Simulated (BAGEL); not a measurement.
# C2H4F2O (SMILES COC(F)F) at PBE0/cc-pVDZ (density fitting with qzvpp-jkfit)

What is the energy change on altering one bond length of C2H4F2O at PBE0/cc-pVDZ (density fitting with qzvpp-jkfit)? 

The results are computed with BAGEL 1.2.2.

### Step 1. The structure to begin with

C2H4F2O has 9 atoms, charge 0, and is taken as a singlet. SMILES: `COC(F)F`. Geometry: relaxed at PBE0-D4/def2-TZVP. This is one conformer, not always the lowest.

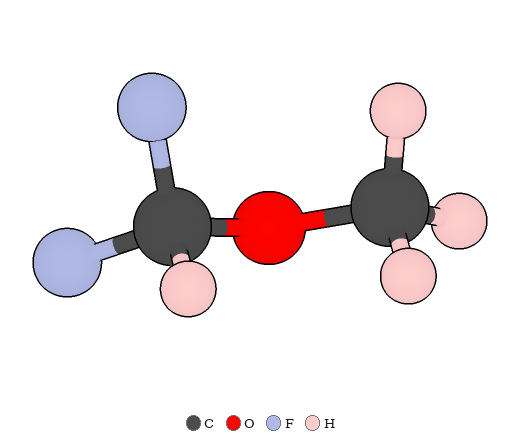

The structure, seen from a chosen angle (carbon dark grey, oxygen red, fluorine light blue, hydrogen pink).

### Step 2. A single-point energy at PBE0/cc-pVDZ (density fitting with qzvpp-jkfit)

The input, dft.json:

```json
{ "bagel": [

{
  "title": "molecule",
  "basis": "cc-pvdz.json",
  "df_basis": "qzvpp-jkfit",
  "angstrom": true,
  "geometry": [
    { "atom": "C", "xyz": [   -0.560000,   -0.363900,   -0.987900 ] },
    { "atom": "O", "xyz": [    0.678700,    0.036200,   -0.429000 ] },
    { "atom": "C", "xyz": [    0.604600,    0.382100,    0.873300 ] },
    { "atom": "F", "xyz": [    0.382200,   -0.706300,    1.658700 ] },
    { "atom": "F", "xyz": [    1.789300,    0.891600,    1.222900 ] },
    { "atom": "H", "xyz": [   -1.321600,    0.411900,   -0.848400 ] },
    { "atom": "H", "xyz": [   -0.385900,   -0.506900,   -2.051900 ] },
    { "atom": "H", "xyz": [   -0.908700,   -1.300000,   -0.545200 ] },
    { "atom": "H", "xyz": [   -0.190200,    1.108900,    1.090500 ] }
  ]
},
{ "title": "ks", "xc_func": "pbe0" },
{ "title": "print", "file": "orbitals.molden", "orbitals": true }

]}
```

The basis set cc-pVDZ is read from a file made from the Basis Set Exchange's data (not shown).

Run with:

```console
$ BAGEL_NUM_THREADS=1 BAGEL dft.json > dft.out
```

Output:

```text
* using 1 threads per process

  ===============================================================
  ===============================================================

  *** Geometry ***

  { "atom" : "C", "xyz" : [     -1.058247,     -0.687671,     -1.866860 ] },
  { "atom" : "O", "xyz" : [      1.282557,      0.068408,     -0.810693 ] },
  { "atom" : "C", "xyz" : [      1.142528,      0.722064,      1.650298 ] },
  { "atom" : "F", "xyz" : [      0.722253,     -1.334714,      3.134489 ] },
  { "atom" : "F", "xyz" : [      3.381287,      1.684880,      2.310946 ] },
  { "atom" : "H", "xyz" : [     -2.497462,      0.778378,     -1.603244 ] },
  { "atom" : "H", "xyz" : [     -0.729245,     -0.957902,     -3.877529 ] },
  { "atom" : "H", "xyz" : [     -1.717194,     -2.456644,     -1.030279 ] },
  { "atom" : "H", "xyz" : [     -0.359426,      2.095517,      2.060746 ] },

  Number of auxiliary basis functions:      453

  Since a DF basis is specified, we compute 2- and 3-index integrals:
    o Being stored without compression. Storage requirement is 0.029 GB

  Number of basis functions:       90
  Number of electrons      :       42

    * METHOD: MOLECULE                             0.19

  *** Kohn-Sham DFT ***

    * Removing 17194 points whose weight is below 1.00e-10
    * Grid points: 116960

  === Nuclear Repulsion ===
   198.9479422705

       - DIIS with orbital gradients will be used.

  === KS iteration (pbe0 / cc-pvdz.json) ===
      0       -309.97214498          0.11083455           0.34
      1       -199.85232250          0.21577165           0.32
      2       -246.61479584          0.20471942           0.32
      3       -336.10737590          0.10586583           0.32
      4       -347.23882993          0.09356060           0.31
      5       -351.08127315          0.05620072           0.32
      6       -353.08976502          0.01122253           0.31
      7       -353.06681715          0.01232839           0.32
      8       -353.17619245          0.00107068           0.32
      9       -353.17677674          0.00067885           0.32
     10       -353.17714740          0.00018526           0.32
     11       -353.17717364          0.00006185           0.32
     12       -353.17717610          0.00001906           0.34
     13       -353.17717635          0.00000565           0.33
     14       -353.17717637          0.00000122           0.33
     15       -353.17717637          0.00000075           0.33
     16       -353.17717637          0.00000011           0.32
     17       -353.17717637          0.00000003           0.33
     18       -353.17717637          0.00000002           0.33
     19       -353.17717637          0.00000001           0.32
    * SCF iteration converged.

    * Permanent dipole moment:
           (    0.944504,    -0.142539,     0.489419) a.u.

    * METHOD: KS                                   7.08

    * METHOD: PRINT                                0.01

  ===============================================================
```

Wall time 7.5 s (1 thread of Arm Neoverse V2, shared host); peak memory 0.48 GiB.

### Step 3. The distorted shape, same level

The input, calc.json:

```json
{ "bagel" : [

{
  "title" : "molecule",
  "basis" : "cc-pvdz.json",
  "df_basis" : "qzvpp-jkfit",
  "angstrom" : true,
  "geometry" : [
    { "atom" : "C", "xyz" : [   -0.448805,    0.180274,   -1.380581 ] },
    { "atom" : "O", "xyz" : [    0.789895,    0.580374,   -0.821681 ] },
    { "atom" : "C", "xyz" : [    0.715795,    0.926274,    0.480619 ] },
    { "atom" : "F", "xyz" : [    0.382200,   -0.706300,    1.658700 ] },
    { "atom" : "F", "xyz" : [    1.900495,    1.435774,    0.830219 ] },
    { "atom" : "H", "xyz" : [   -1.210405,    0.956074,   -1.241081 ] },
    { "atom" : "H", "xyz" : [   -0.274705,    0.037274,   -2.444581 ] },
    { "atom" : "H", "xyz" : [   -0.797505,   -0.755826,   -0.937881 ] },
    { "atom" : "H", "xyz" : [   -0.079005,    1.653074,    0.697819 ] }
  ]
},
{
  "title" : "ks",
  "xc_func" : "pbe0"
},
{
  "title" : "print",
  "file" : "orbitals.molden",
  "orbitals" : true
}

]}
```

The basis set cc-pVDZ is read from a file made from the Basis Set Exchange's data (not shown).

Run with:

```console
$ BAGEL_NUM_THREADS=1 BAGEL calc.json > calc.out
```

Output:

```text
* using 1 threads per process

  ===============================================================
  ===============================================================

  *** Geometry ***

  { "atom" : "C", "xyz" : [     -0.848119,      0.340668,     -2.608920 ] },
  { "atom" : "O", "xyz" : [      1.492685,      1.096748,     -1.552752 ] },
  { "atom" : "C", "xyz" : [      1.352657,      1.750404,      0.908238 ] },
  { "atom" : "F", "xyz" : [      0.722253,     -1.334714,      3.134489 ] },
  { "atom" : "F", "xyz" : [      3.591415,      2.713220,      1.568887 ] },
  { "atom" : "H", "xyz" : [     -2.287334,      1.806718,     -2.345303 ] },
  { "atom" : "H", "xyz" : [     -0.519117,      0.070438,     -4.619589 ] },
  { "atom" : "H", "xyz" : [     -1.507066,     -1.428304,     -1.772338 ] },
  { "atom" : "H", "xyz" : [     -0.149298,      3.123857,      1.318687 ] },

  Number of auxiliary basis functions:      453

  Since a DF basis is specified, we compute 2- and 3-index integrals:
    o Being stored without compression. Storage requirement is 0.029 GB

  Number of basis functions:       90
  Number of electrons      :       42

    * METHOD: MOLECULE                             0.19

  *** Kohn-Sham DFT ***

    * Removing 16237 points whose weight is below 1.00e-10
    * Grid points: 117917

  === Nuclear Repulsion ===
   181.8557783687

       - DIIS with orbital gradients will be used.

  === KS iteration (pbe0 / cc-pvdz.json) ===
      0       -311.92207038          0.10300310           0.34
      1       -206.86362953          0.20489093           0.33
      2       -251.25528543          0.18522440           0.35
      3       -336.26065282          0.11231204           0.33
      4       -349.18985942          0.07600269           0.32
      5       -341.76943159          0.08329116           0.31
      6       -352.34723583          0.02343702           0.32
      7       -352.34689672          0.02727884           0.32
      8       -353.04580747          0.00616956           0.33
      9       -353.05081428          0.00582153           0.33
     10       -353.07374227          0.00262395           0.34
     11       -353.07994000          0.00113958           0.32
     12       -353.08080590          0.00039274           0.33
     13       -353.08094598          0.00004606           0.35
     14       -353.08094728          0.00001522           0.34
     15       -353.08094744          0.00000472           0.33
     16       -353.08094745          0.00000141           0.32
     17       -353.08094746          0.00000070           0.32
     18       -353.08094746          0.00000020           0.33
     19       -353.08094746          0.00000010           0.34
     20       -353.08094746          0.00000002           0.35
     21       -353.08094746          0.00000000           0.33
    * SCF iteration converged.

    * Permanent dipole moment:
           (    0.826655,    -1.002375,     1.367287) a.u.

    * METHOD: KS                                   7.91

    * METHOD: PRINT                                0.02

  ===============================================================
```

Wall time 8.4 s (1 thread of Arm Neoverse V2, shared host); peak memory 0.49 GiB.

### Step 4. What came out

At PBE0/cc-pVDZ (density fitting with qzvpp-jkfit):

| quantity | value |
| --- | --- |
| first shape: total energy | -353.17718 Eh |
| first shape: dipole moment | 2.73 D |
| first shape: HOMO energy | -8.65 eV |
| first shape: LUMO energy | 1.96 eV |
| first shape: HOMO–LUMO gap | 10.61 eV |
| distorted shape: total energy | -353.08095 Eh |
| distorted shape: dipole moment | 4.79 D |
| distorted shape: HOMO energy | -8.34 eV |
| distorted shape: LUMO energy | -2.02 eV |
| distorted shape: HOMO–LUMO gap | 6.32 eV |
| energy change with the C3–F4 bond stretched from 1.360 to 2.041 Å | 2.619 eV |

What this shows: With the C3–F4 bond stretched from 1.360 to 2.041 Å the energy rises by 2.62 eV (60 kcal/mol). The first shape isn't relaxed at this level, so the change isn't measured from a minimum.
